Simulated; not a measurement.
Molecular dynamics of C₂H₂BF₂N (part 1 of 3)

- system: C₂H₂BF₂N
- method: UHF/def2-SVP

It belongs to a series of runs on one base structure; here: dynamics from the highest image of the converged band. Figures and captions count atoms from 1; the log counts them from 0 in places.

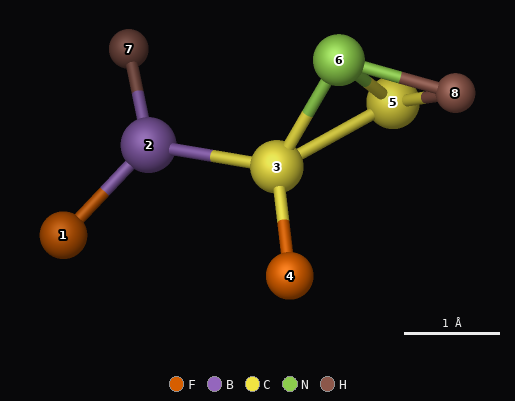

*The structure as given in the input (ball-and-stick view, seen at a tilt; atoms are numbered from 1 in the order of the input).*

## Input file
```yaml
crystal:
  periodic: [false, false, false]
  atoms:
    - { symbol: F, position_ang: [1.531542, -1.622397, -0.854554] }
    - { symbol: B, position_ang: [1.067992, -0.790547, 0.037904] }
    - { symbol: C, position_ang: [-0.228294, 0.021954, -0.293255] }
    - { symbol: F, position_ang: [-0.759729, -0.142202, -1.511615] }
    - { symbol: C, position_ang: [-1.122923, 0.411398, 0.835718] }
    - { symbol: "N", position_ang: [-0.373334, 1.325271, 0.257385] }
    - { symbol: H, position_ang: [1.618693, -0.671768, 1.089759] }
    - { symbol: H, position_ang: [-1.641847, 1.411091, 0.382658] }
magnetization:
  spin_polarized: true
basis:
  gaussian: { orbitals: def2-SVP }
hamiltonian:
  xc: hf
md:
  timestep: 0.5
  n_steps: 200
  ensemble: nve
  temperature: 300.0
  initial_velocities: maxwell_boltzmann
  seed: 3051
```

Machine: 2 threads of AMD EPYC (Zen 5), 16 GiB of memory available, shared host.

Run as:
```bash
dft run input.yaml --threads 2 --pin off --max-ram 3072MiB --backend cpu --events-out ev --progress --plain --runs-dir out
```

## Log
```
Engine: dft, x86_64-unknown-linux-gnu
Functional definition: HF
  exchange = exact_x
  correlation = 0
1056 factors; integrals over basis functions are off by at most 2.8e-4 eV
mean field evaluation 1: about -9643.4831 eV, gradient 2.3e1 eV
mean field evaluation 2: about -9643.4867 eV, gradient 2.3e1 eV
mean field evaluation 4: about -9645.9949 eV, gradient 2.8e0 eV
mean field evaluation 8: about -9646.0590 eV, gradient 7.2e-2 eV
mean field evaluation 16: about -9645.6868 eV, gradient 2.5e0 eV
mean field evaluation 32: about -9646.0535 eV, gradient 1.4e-1 eV
mean field -9646.05894651 eV, -354.4861279505 hartree, gradient 1.7e-5 eV, S^2 0.000000; 0 other end points of the search recorded, 0 dependent functions left out
the calculation of the forces begins
reference -9646.05894651 eV, -354.4861279505 hartree; 22, 22 occupied and 72, 72 virtual orbitals, 1056 factors
md step     0: t =     0.00 fs  T =   300.0 K  F+E_penalty+E_count = -9646.05894651 eV  E_kin = 0.232668 eV  conserved = -9645.82627851 eV  (67 SCF iters)
these checks for a lower state are left out or cut short: starts, cluster_reference, orbital_swaps, neighbouring_geometries, increment
1056 factors; integrals over basis functions are off by at most 2.7e-4 eV
mean field -9646.05653913 eV, -354.4860394810 hartree, gradient 1.3e-5 eV, S^2 0.000000; 0 other end points of the search recorded, 0 dependent functions left out
the calculation of the forces begins
reference -9646.05653913 eV, -354.4860394810 hartree; 22, 22 occupied and 72, 72 virtual orbitals, 1056 factors
md step     1: t =     0.50 fs  T =   296.9 K  F+E_penalty+E_count = -9646.05653913 eV  E_kin = 0.230268 eV  conserved = -9645.82627123 eV  (39 SCF iters)
[... from here on the SCF iterations and repeated set-up lines of each step are left out, up to the last step ...]
md step     2: t =     1.00 fs  T =   287.9 K  F+E_penalty+E_count = -9646.04954209 eV  E_kin = 0.223307 eV  conserved = -9645.82623552 eV  (35 SCF iters)
md step     3: t =     1.50 fs  T =   273.8 K  F+E_penalty+E_count = -9646.03855206 eV  E_kin = 0.212378 eV  conserved = -9645.82617374 eV  (35 SCF iters)
md step     4: t =     2.00 fs  T =   255.9 K  F+E_penalty+E_count = -9646.02457726 eV  E_kin = 0.198486 eV  conserved = -9645.82609082 eV  (35 SCF iters)
md step     5: t =     2.50 fs  T =   235.9 K  F+E_penalty+E_count = -9646.00895815 eV  E_kin = 0.182964 eV  conserved = -9645.82599382 eV  (37 SCF iters)
md step     6: t =     3.00 fs  T =   215.8 K  F+E_penalty+E_count = -9645.99325702 eV  E_kin = 0.167367 eV  conserved = -9645.82589041 eV  (35 SCF iters)
md step     7: t =     3.50 fs  T =   197.7 K  F+E_penalty+E_count = -9645.97913377 eV  E_kin = 0.153345 eV  conserved = -9645.82578847 eV  (35 SCF iters)
md step     8: t =     4.00 fs  T =   183.8 K  F+E_penalty+E_count = -9645.96822306 eV  E_kin = 0.142528 eV  conserved = -9645.82569484 eV  (35 SCF iters)
md step     9: t =     4.50 fs  T =   175.9 K  F+E_penalty+E_count = -9645.96202935 eV  E_kin = 0.136415 eV  conserved = -9645.82561416 eV  (35 SCF iters)
md step    10: t =     5.00 fs  T =   175.7 K  F+E_penalty+E_count = -9645.96185370 eV  E_kin = 0.136305 eV  conserved = -9645.82554905 eV  (35 SCF iters)
md step    11: t =     5.50 fs  T =   184.7 K  F+E_penalty+E_count = -9645.96875591 eV  E_kin = 0.143256 eV  conserved = -9645.82549992 eV  (35 SCF iters)
md step    12: t =     6.00 fs  T =   203.8 K  F+E_penalty+E_count = -9645.98355125 eV  E_kin = 0.158085 eV  conserved = -9645.82546585 eV  (36 SCF iters)
md step    13: t =     6.50 fs  T =   233.9 K  F+E_penalty+E_count = -9646.00683045 eV  E_kin = 0.181385 eV  conserved = -9645.82544573 eV  (36 SCF iters)
md step    14: t =     7.00 fs  T =   275.3 K  F+E_penalty+E_count = -9646.03898454 eV  E_kin = 0.213545 eV  conserved = -9645.82543996 eV  (36 SCF iters)
md step    15: t =     7.50 fs  T =   328.5 K  F+E_penalty+E_count = -9646.08021073 eV  E_kin = 0.254759 eV  conserved = -9645.82545136 eV  (34 SCF iters)
md step    16: t =     8.00 fs  T =   393.3 K  F+E_penalty+E_count = -9646.13048111 eV  E_kin = 0.304995 eV  conserved = -9645.82548647 eV  (33 SCF iters)
md step    17: t =     8.50 fs  T =   469.2 K  F+E_penalty+E_count = -9646.18946549 eV  E_kin = 0.363913 eV  conserved = -9645.82555256 eV  (33 SCF iters)
md step    18: t =     9.00 fs  T =   555.5 K  F+E_penalty+E_count = -9646.25643881 eV  E_kin = 0.430785 eV  conserved = -9645.82565336 eV  (34 SCF iters)
md step    19: t =     9.50 fs  T =   650.4 K  F+E_penalty+E_count = -9646.33024056 eV  E_kin = 0.504459 eV  conserved = -9645.82578118 eV  (34 SCF iters)
md step    20: t =    10.00 fs  T =   752.3 K  F+E_penalty+E_count = -9646.40939096 eV  E_kin = 0.583480 eV  conserved = -9645.82591086 eV  (37 SCF iters)
md step    21: t =    10.50 fs  T =   859.3 K  F+E_penalty+E_count = -9646.49243687 eV  E_kin = 0.666432 eV  conserved = -9645.82600501 eV  (37 SCF iters)
md step    22: t =    11.00 fs  T =   970.1 K  F+E_penalty+E_count = -9646.57843653 eV  E_kin = 0.752396 eV  conserved = -9645.82604020 eV  (39 SCF iters)
md step    23: t =    11.50 fs  T =  1084.6 K  F+E_penalty+E_count = -9646.66720977 eV  E_kin = 0.841160 eV  conserved = -9645.82604998 eV  (41 SCF iters)
md step    24: t =    12.00 fs  T =  1203.7 K  F+E_penalty+E_count = -9646.75938242 eV  E_kin = 0.933519 eV  conserved = -9645.82586305 eV  (124 SCF iters)
md step    25: t =    12.50 fs  T =  1326.9 K  F+E_penalty+E_count = -9646.85535504 eV  E_kin = 1.029100 eV  conserved = -9645.82625496 eV  (51 SCF iters)
md step    26: t =    13.00 fs  T =  1448.5 K  F+E_penalty+E_count = -9646.95028912 eV  E_kin = 1.123409 eV  conserved = -9645.82687975 eV  (45 SCF iters)
md step    27: t =    13.50 fs  T =  1558.4 K  F+E_penalty+E_count = -9647.03624289 eV  E_kin = 1.208649 eV  conserved = -9645.82759435 eV  (48 SCF iters)
md step    28: t =    14.00 fs  T =  1645.8 K  F+E_penalty+E_count = -9647.10455869 eV  E_kin = 1.276387 eV  conserved = -9645.82817117 eV  (51 SCF iters)
md step    29: t =    14.50 fs  T =  1702.8 K  F+E_penalty+E_count = -9647.14908603 eV  E_kin = 1.320646 eV  conserved = -9645.82844049 eV  (48 SCF iters)
md step    30: t =    15.00 fs  T =  1727.9 K  F+E_penalty+E_count = -9647.16846544 eV  E_kin = 1.340092 eV  conserved = -9645.82837321 eV  (44 SCF iters)
md step    31: t =    15.50 fs  T =  1725.6 K  F+E_penalty+E_count = -9647.16635897 eV  E_kin = 1.338302 eV  conserved = -9645.82805644 eV  (41 SCF iters)
md step    32: t =    16.00 fs  T =  1705.1 K  F+E_penalty+E_count = -9647.14999562 eV  E_kin = 1.322376 eV  conserved = -9645.82761936 eV  (113 SCF iters)
md step    33: t =    16.50 fs  T =  1677.4 K  F+E_penalty+E_count = -9647.12810610 eV  E_kin = 1.300930 eV  conserved = -9645.82717636 eV  (48 SCF iters)
md step    34: t =    17.00 fs  T =  1653.4 K  F+E_penalty+E_count = -9647.10909966 eV  E_kin = 1.282294 eV  conserved = -9645.82680516 eV  (50 SCF iters)
md step    35: t =    17.50 fs  T =  1641.7 K  F+E_penalty+E_count = -9647.09981003 eV  E_kin = 1.273259 eV  conserved = -9645.82655061 eV  (52 SCF iters)
md step    36: t =    18.00 fs  T =  1648.3 K  F+E_penalty+E_count = -9647.10476451 eV  E_kin = 1.278329 eV  conserved = -9645.82643527 eV  (54 SCF iters)
md step    37: t =    18.50 fs  T =  1675.4 K  F+E_penalty+E_count = -9647.12581378 eV  E_kin = 1.299347 eV  conserved = -9645.82646697 eV  (53 SCF iters)
md step    38: t =    19.00 fs  T =  1721.8 K  F+E_penalty+E_count = -9647.16200301 eV  E_kin = 1.335364 eV  conserved = -9645.82663886 eV  (54 SCF iters)
md step    39: t =    19.50 fs  T =  1782.9 K  F+E_penalty+E_count = -9647.20968604 eV  E_kin = 1.382766 eV  conserved = -9645.82692009 eV  (61 SCF iters)
md step    40: t =    20.00 fs  T =  1850.4 K  F+E_penalty+E_count = -9647.26261597 eV  E_kin = 1.435112 eV  conserved = -9645.82750441 eV  (60 SCF iters)
md step    41: t =    20.50 fs  T =  1913.9 K  F+E_penalty+E_count = -9647.31209233 eV  E_kin = 1.484315 eV  conserved = -9645.82777762 eV  (41 SCF iters)
md step    42: t =    21.00 fs  T =  1964.4 K  F+E_penalty+E_count = -9647.35136403 eV  E_kin = 1.523525 eV  conserved = -9645.82783912 eV  (39 SCF iters)
md step    43: t =    21.50 fs  T =  1997.3 K  F+E_penalty+E_count = -9647.37667158 eV  E_kin = 1.549046 eV  conserved = -9645.82762514 eV  (37 SCF iters)
md step    44: t =    22.00 fs  T =  2012.8 K  F+E_penalty+E_count = -9647.38827725 eV  E_kin = 1.561054 eV  conserved = -9645.82722362 eV  (37 SCF iters)
md step    45: t =    22.50 fs  T =  2014.9 K  F+E_penalty+E_count = -9647.38958068 eV  E_kin = 1.562706 eV  conserved = -9645.82687486 eV  (35 SCF iters)
md step    46: t =    23.00 fs  T =  2008.0 K  F+E_penalty+E_count = -9647.38415415 eV  E_kin = 1.557334 eV  conserved = -9645.82681980 eV  (35 SCF iters)
md step    47: t =    23.50 fs  T =  1992.9 K  F+E_penalty+E_count = -9647.37272264 eV  E_kin = 1.545633 eV  conserved = -9645.82708954 eV  (35 SCF iters)
md step    48: t =    24.00 fs  T =  1966.7 K  F+E_penalty+E_count = -9647.35278878 eV  E_kin = 1.525321 eV  conserved = -9645.82746764 eV  (34 SCF iters)
md step    49: t =    24.50 fs  T =  1926.0 K  F+E_penalty+E_count = -9647.32139081 eV  E_kin = 1.493718 eV  conserved = -9645.82767321 eV  (34 SCF iters)
md step    50: t =    25.00 fs  T =  1871.0 K  F+E_penalty+E_count = -9647.27862474 eV  E_kin = 1.451057 eV  conserved = -9645.82756793 eV  (34 SCF iters)
md step    51: t =    25.50 fs  T =  1807.7 K  F+E_penalty+E_count = -9647.22921161 eV  E_kin = 1.402005 eV  conserved = -9645.82720688 eV  (34 SCF iters)
md step    52: t =    26.00 fs  T =  1746.7 K  F+E_penalty+E_count = -9647.18139744 eV  E_kin = 1.354640 eV  conserved = -9645.82675771 eV  (33 SCF iters)
md step    53: t =    26.50 fs  T =  1699.3 K  F+E_penalty+E_count = -9647.14429585 eV  E_kin = 1.317900 eV  conserved = -9645.82639611 eV  (34 SCF iters)
md step    54: t =    27.00 fs  T =  1674.8 K  F+E_penalty+E_count = -9647.12515520 eV  E_kin = 1.298912 eV  conserved = -9645.82624318 eV  (35 SCF iters)
md step    55: t =    27.50 fs  T =  1677.6 K  F+E_penalty+E_count = -9647.12746460 eV  E_kin = 1.301116 eV  conserved = -9645.82634891 eV  (35 SCF iters)
md step    56: t =    28.00 fs  T =  1706.5 K  F+E_penalty+E_count = -9647.15016308 eV  E_kin = 1.323464 eV  conserved = -9645.82669930 eV  (37 SCF iters)
md step    57: t =    28.50 fs  T =  1754.4 K  F+E_penalty+E_count = -9647.18785140 eV  E_kin = 1.360621 eV  conserved = -9645.82722991 eV  (38 SCF iters)
md step    58: t =    29.00 fs  T =  1810.2 K  F+E_penalty+E_count = -9647.23179376 eV  E_kin = 1.403953 eV  conserved = -9645.82784041 eV  (37 SCF iters)
md step    59: t =    29.50 fs  T =  1860.7 K  F+E_penalty+E_count = -9647.27148900 eV  E_kin = 1.443079 eV  conserved = -9645.82841013 eV  (39 SCF iters)
md step    60: t =    30.00 fs  T =  1892.5 K  F+E_penalty+E_count = -9647.29657689 eV  E_kin = 1.467759 eV  conserved = -9645.82881804 eV  (39 SCF iters)
md step    61: t =    30.50 fs  T =  1895.1 K  F+E_penalty+E_count = -9647.29876860 eV  E_kin = 1.469795 eV  conserved = -9645.82897326 eV  (38 SCF iters)
md step    62: t =    31.00 fs  T =  1862.5 K  F+E_penalty+E_count = -9647.27336065 eV  E_kin = 1.444514 eV  conserved = -9645.82884681 eV  (41 SCF iters)
md step    63: t =    31.50 fs  T =  1794.0 K  F+E_penalty+E_count = -9647.21986597 eV  E_kin = 1.391379 eV  conserved = -9645.82848694 eV  (41 SCF iters)
md step    64: t =    32.00 fs  T =  1693.6 K  F+E_penalty+E_count = -9647.14152496 eV  E_kin = 1.313527 eV  conserved = -9645.82799824 eV  (42 SCF iters)
md step    65: t =    32.50 fs  T =  1568.5 K  F+E_penalty+E_count = -9647.04394742 eV  E_kin = 1.216456 eV  conserved = -9645.82749183 eV  (43 SCF iters)
md step    66: t =    33.00 fs  T =  1426.7 K  F+E_penalty+E_count = -9646.93355631 eV  E_kin = 1.106519 eV  conserved = -9645.82703771 eV  (42 SCF iters)
md step    67: t =    33.50 fs  T =  1276.3 K  F+E_penalty+E_count = -9646.81649687 eV  E_kin = 0.989843 eV  conserved = -9645.82665384 eV  (43 SCF iters)
md step    68: t =    34.00 fs  T =  1124.2 K  F+E_penalty+E_count = -9646.69822264 eV  E_kin = 0.871895 eV  conserved = -9645.82632802 eV  (43 SCF iters)
md step    69: t =    34.50 fs  T =   976.7 K  F+E_penalty+E_count = -9646.58351700 eV  E_kin = 0.757471 eV  conserved = -9645.82604611 eV  (43 SCF iters)
md step    70: t =    35.00 fs  T =   839.1 K  F+E_penalty+E_count = -9646.47659077 eV  E_kin = 0.650786 eV  conserved = -9645.82580457 eV  (42 SCF iters)
md step    71: t =    35.50 fs  T =   716.2 K  F+E_penalty+E_count = -9646.38107091 eV  E_kin = 0.555462 eV  conserved = -9645.82560865 eV  (41 SCF iters)
md step    72: t =    36.00 fs  T =   611.7 K  F+E_penalty+E_count = -9646.29989417 eV  E_kin = 0.474430 eV  conserved = -9645.82546413 eV  (41 SCF iters)
md step    73: t =    36.50 fs  T =   528.4 K  F+E_penalty+E_count = -9646.23520422 eV  E_kin = 0.409832 eV  conserved = -9645.82537242 eV  (40 SCF iters)
md step    74: t =    37.00 fs  T =   468.0 K  F+E_penalty+E_count = -9646.18832867 eV  E_kin = 0.363000 eV  conserved = -9645.82532819 eV  (41 SCF iters)
md step    75: t =    37.50 fs  T =   431.4 K  F+E_penalty+E_count = -9646.15987148 eV  E_kin = 0.334553 eV  conserved = -9645.82531871 eV  (41 SCF iters)
md step    76: t =    38.00 fs  T =   418.5 K  F+E_penalty+E_count = -9646.14992334 eV  E_kin = 0.324598 eV  conserved = -9645.82532554 eV  (40 SCF iters)
md step    77: t =    38.50 fs  T =   429.4 K  F+E_penalty+E_count = -9646.15835686 eV  E_kin = 0.333027 eV  conserved = -9645.82532959 eV  (41 SCF iters)
md step    78: t =    39.00 fs  T =   463.9 K  F+E_penalty+E_count = -9646.18511904 eV  E_kin = 0.359798 eV  conserved = -9645.82532125 eV  (42 SCF iters)
md step    79: t =    39.50 fs  T =   522.3 K  F+E_penalty+E_count = -9646.23035823 eV  E_kin = 0.405045 eV  conserved = -9645.82531347 eV  (42 SCF iters)
md step    80: t =    40.00 fs  T =   604.5 K  F+E_penalty+E_count = -9646.29418830 eV  E_kin = 0.468837 eV  conserved = -9645.82535094 eV  (43 SCF iters)
md step    81: t =    40.50 fs  T =   709.9 K  F+E_penalty+E_count = -9646.37599787 eV  E_kin = 0.550534 eV  conserved = -9645.82546370 eV  (143 SCF iters)
md step    82: t =    41.00 fs  T =   835.4 K  F+E_penalty+E_count = -9646.47369678 eV  E_kin = 0.647919 eV  conserved = -9645.82577738 eV  (79 SCF iters)
md step    83: t =    41.50 fs  T =   975.1 K  F+E_penalty+E_count = -9646.58255464 eV  E_kin = 0.756284 eV  conserved = -9645.82627056 eV  (91 SCF iters)
md step    84: t =    42.00 fs  T =  1119.6 K  F+E_penalty+E_count = -9646.69519322 eV  E_kin = 0.868313 eV  conserved = -9645.82688067 eV  (102 SCF iters)
md step    85: t =    42.50 fs  T =  1257.4 K  F+E_penalty+E_count = -9646.80270577 eV  E_kin = 0.975209 eV  conserved = -9645.82749722 eV  (47 SCF iters)
md step    86: t =    43.00 fs  T =  1377.6 K  F+E_penalty+E_count = -9646.89638228 eV  E_kin = 1.068374 eV  conserved = -9645.82800816 eV  (47 SCF iters)
md step    87: t =    43.50 fs  T =  1471.3 K  F+E_penalty+E_count = -9646.96940712 eV  E_kin = 1.141067 eV  conserved = -9645.82833964 eV  (49 SCF iters)
md step    88: t =    44.00 fs  T =  1533.7 K  F+E_penalty+E_count = -9647.01793530 eV  E_kin = 1.189467 eV  conserved = -9645.82846796 eV  (50 SCF iters)
md step    89: t =    44.50 fs  T =  1564.0 K  F+E_penalty+E_count = -9647.04137519 eV  E_kin = 1.212968 eV  conserved = -9645.82840734 eV  (49 SCF iters)
md step    90: t =    45.00 fs  T =  1565.2 K  F+E_penalty+E_count = -9647.04206354 eV  E_kin = 1.213872 eV  conserved = -9645.82819191 eV  (50 SCF iters)
```

Time and hardware: the run behind this (8 atoms in its input) took 2.1 min on 2 threads of AMD EPYC 9R45 (Zen 5). The machine was shared, so the time is rough. The program was a development build.
